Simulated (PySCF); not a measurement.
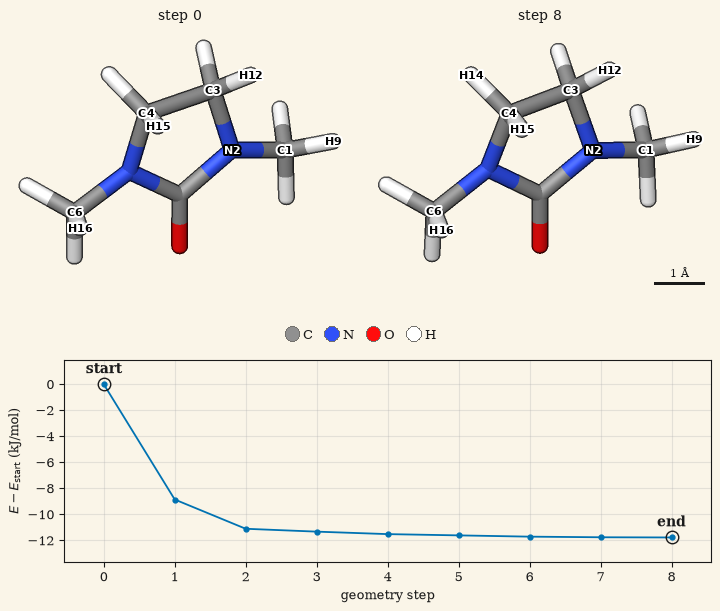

First and last geometry of a relaxation of C5H10N2O, with the history of the run. Style: stick. Shown at a tilt.

The start comes from GFN2-xTB. Its atoms were then displaced at random by about 0.01 Å.

The calculation used PBE0-D3(BJ)/def2-TZVP geometry optimisation, gas phase (PySCF). 

Read the history and describe the run.

It converged. The atom that moves furthest after the best rigid fit is an H atom (0.14 Å). Largest moves by element: H 0.14 Å, N 0.07 Å, C 0.06 Å, O 0.01 Å. Among the contacts that change: C–C 1.587 → 1.526 Å, C–H 1.122 → 1.099 Å, C–H 1.069 → 1.092 Å, C–N 1.361 → 1.378 Å. Bond angles that change, for instance: H–C–H 111.6° → 108.2°, C–N–C 113.5° → 110.6°, H–C–H 105.9° → 108.5°. Over 8 geometry steps the energy falls by 11.8 kJ/mol. The run took 3.2 min on 2 threads of AMD EPYC 7R13 Processor, with other jobs on the host.
